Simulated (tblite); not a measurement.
**CH3SeZn (SMILES [CH3][Zn][Se]): GFN1-xTB (accuracy 3, electronic temperature 1000 K)**

Aim: the energy change on altering one bond length of CH3SeZn at GFN1-xTB (accuracy 3, electronic temperature 1000 K), from 2 runs. 

The calculation is run with tblite 0.8.0.

3 further runs of the same task are left out: 3 set aside as unsound or not needed.

## (1) The structure to begin with

CH3SeZn has 6 atoms, charge 0, and is taken as a doublet. SMILES: `[CH3][Zn][Se]`. Geometry: a GFN2-xTB relaxation, a rough one for these elements and not checked as a minimum.

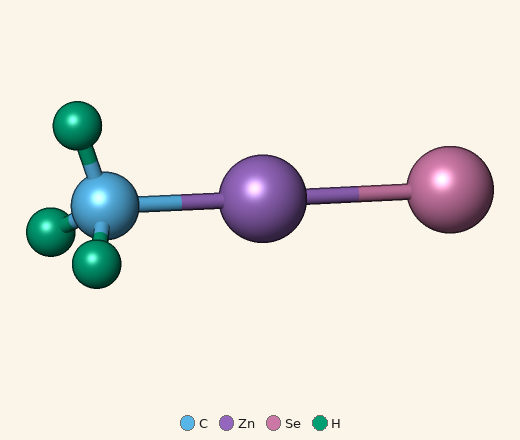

The structure, seen from a chosen angle (carbon blue, zinc purple, selenium pink, hydrogen teal).

## (2) Energy and gradient at GFN1-xTB (accuracy 3, electronic temperature 1000 K)

xtb_job.py reads:

```python
import json
import numpy as np
from ase import Atoms
from tblite.ase import TBLite
from ase.units import kcal, mol as mol_
from ase.units import Debye

atoms = Atoms(
    symbols=["C", "Zn", "Se", "H", "H", "H"],
    positions=[
        [-0.747130, 0.427490, 0.171610],
        [0.966650, -0.555480, -0.220520],
        [3.004690, -1.718700, -0.690790],
        [-0.621200, 1.494770, 0.025820],
        [-1.542840, 0.089810, -0.482310],
        [-1.060160, 0.262110, 1.196180],
    ],
)
start = atoms.get_positions()

atoms.calc = TBLite(
    method="GFN1-xTB",
    multiplicity=2,
    accuracy=3,
    guess="eeqbc",
    electronic_temperature=1000,
)
print(f"Potential energy: {atoms.get_potential_energy() / (kcal / mol_):.6f} kcal/mol")
print(f"Dipole: {np.linalg.norm(atoms.get_dipole_moment()) / Debye:.4f} D")
for a, q in zip(atoms, atoms.get_charges()):
    print(f"{a.symbol}{a.index + 1} {q:+.4f}")
print("Forces (eV/angstrom):")
for a, F in zip(atoms, atoms.get_forces()):
    print(f"{a.symbol:<2} {F[0]:11.6f} {F[1]:11.6f} {F[2]:11.6f}")
json.dump(dict(energy=atoms.get_potential_energy(), forces=atoms.get_forces().tolist(), dipole=atoms.get_dipole_moment().tolist(), charges=atoms.get_charges().tolist(),
               symbols=atoms.get_chemical_symbols(), start=start.tolist(), final=atoms.positions.tolist()), open("results.json", "w"))
```

The run is started by

```console
python xtb_job.py
```

Log:

```text
------------------------------------------------------------
  cycle        total energy    energy error   density error
------------------------------------------------------------
      1     -7.704375029067  -7.7614594E+00   5.5159315E-01
      2     -7.604714446890   9.9660582E-02   3.9946884E-01
      3     -7.731610558356  -1.2689611E-01   3.2608072E-01
      4     -7.813513626117  -8.1903068E-02   7.1564209E-02
      5     -7.817057724942  -3.5440988E-03   4.9025124E-02
      6     -7.821215923497  -4.1581986E-03   1.8523110E-02
      7     -7.821720615501  -5.0469200E-04   6.5313405E-03
      8     -7.821806936265  -8.6320764E-05   5.9819668E-04
      9     -7.821807499375  -5.6311038E-07   2.9384383E-04
     10     -7.821807672384  -1.7300824E-07   9.3390563E-06
------------------------------------------------------------

 total:                                   0.003 sec
Potential energy: -4908.258417 kcal/mol
Dipole: 1.3304 D
C1 -0.2378
Zn2 +0.2330
Se3 -0.1110
H4 +0.0386
H5 +0.0386
H6 +0.0386
Forces (eV/angstrom):
C    -0.146775    0.102984    0.035456
Zn    1.308086   -0.746288   -0.301784
Se   -1.010372    0.576351    0.233357
H     0.032325    0.171793   -0.026801
H    -0.137348   -0.068927   -0.124779
H    -0.045916   -0.035914    0.184552
```

Wall time 0.16 s (1 thread of Intel Xeon Platinum 8275CL at 3.00GHz (Skylake/Cascade Lake), shared host).

## (3) The distorted shape

script.py reads:

```python
# GFN1-xTB energy and gradient with ASE
import json
import numpy as np
from ase import Atom, Atoms
from tblite.ase import TBLite
from ase.units import kcal, mol as mol_
from ase.units import Debye

molecule = Atoms([
    Atom("C", (-0.747130, 0.427490, 0.171610)),
    Atom("Zn", (0.795452, -0.457286, -0.181348)),
    Atom("Se", (2.833492, -1.620506, -0.651618)),
    Atom("H", (-0.621200, 1.494770, 0.025820)),
    Atom("H", (-1.542840, 0.089810, -0.482310)),
    Atom("H", (-1.060160, 0.262110, 1.196180)),
])
start = molecule.get_positions()

molecule.calc = TBLite(
    method="GFN1-xTB",
    multiplicity=2,
    accuracy=3,
    guess="eeqbc",
    electronic_temperature=1000,
)
print(f"E: {molecule.get_potential_energy() / (kcal / mol_):.6f} kcal/mol")
print(f"Dipole: {np.linalg.norm(molecule.get_dipole_moment()) / Debye:.4f} D")
for a, q in zip(molecule, molecule.get_charges()):
    print(f"{a.symbol}{a.index + 1} {q:+.4f}")
print("Forces (eV/angstrom):")
for a, F in zip(molecule, molecule.get_forces()):
    print(f"{a.symbol:<2} {F[0]:11.6f} {F[1]:11.6f} {F[2]:11.6f}")
json.dump(dict(energy=molecule.get_potential_energy(), forces=molecule.get_forces().tolist(), dipole=molecule.get_dipole_moment().tolist(), charges=molecule.get_charges().tolist(),
               symbols=molecule.get_chemical_symbols(), start=start.tolist(), final=molecule.positions.tolist()), open("results.json", "w"))
```

The run is started by

```console
python script.py
```

Log:

```text
------------------------------------------------------------
  cycle        total energy    energy error   density error
------------------------------------------------------------
      1     -7.733993807257  -7.8051083E+00   5.4043985E-01
      2     -7.698415242016   3.5578565E-02   3.3252380E-01
      3     -7.734014481153  -3.5599239E-02   3.0384602E-01
      4     -7.803086976014  -6.9072495E-02   6.7536582E-02
      5     -7.803702433235  -6.1545722E-04   5.8045257E-02
      6     -7.809195308640  -5.4928754E-03   1.9623667E-02
      7     -7.809803127177  -6.0781854E-04   1.3194584E-03
      8     -7.809803193119  -6.5941794E-08   8.3508452E-04
      9     -7.809804464104  -1.2709852E-06   2.7737760E-05
------------------------------------------------------------

 total:                                   0.003 sec
E: -4900.726290 kcal/mol
Dipole: 2.0381 D
C1 -0.2490
Zn2 +0.2572
Se3 -0.1372
H4 +0.0430
H5 +0.0430
H6 +0.0430
Forces (eV/angstrom):
C    -2.465684    1.432659    0.566254
Zn    3.906782   -2.236658   -0.896448
Se   -0.932385    0.531773    0.215402
H    -0.087847    0.238054    0.000968
H    -0.255499    0.000763   -0.095646
H    -0.165368    0.033409    0.209470
```

Run time: 0.16 s. Hardware: 1 thread of Intel Xeon Platinum 8275CL at 3.00GHz (Skylake/Cascade Lake), shared host.

## (4) Results

Level: GFN1-xTB (accuracy 3, electronic temperature 1000 K).

| quantity | value |
| --- | --- |
| first shape: total energy | -7.82181 Eh |
| first shape: dipole moment | 1.33 D |
| first shape: largest force on an atom | 1.536 eV/Å |
| distorted shape: total energy | -7.80980 Eh |
| distorted shape: dipole moment | 2.04 D |
| distorted shape: largest force on an atom | 4.590 eV/Å |
| energy change with the C1–Zn2 bond shortened from 2.014 to 1.813 Å | 0.327 eV |

**Reading.** With the C1–Zn2 bond shortened from 2.014 to 1.813 Å the energy rises by 0.33 eV (31.5 kJ/mol). The first shape isn't relaxed at this level, so the change isn't measured from a minimum. The largest force (first shape) is 1.54 eV/Å: the shape isn't a stationary point for this species at this level. Mulliken charges (first shape) run from -0.24 on C1 to +0.23 on Zn2. The accuracy setting (first shape) is loose, so the last digits carry no meaning. Mulliken charges (distorted shape) run from -0.25 on C1 to +0.26 on Zn2. The accuracy setting (distorted shape) is loose, so the last digits carry no meaning.
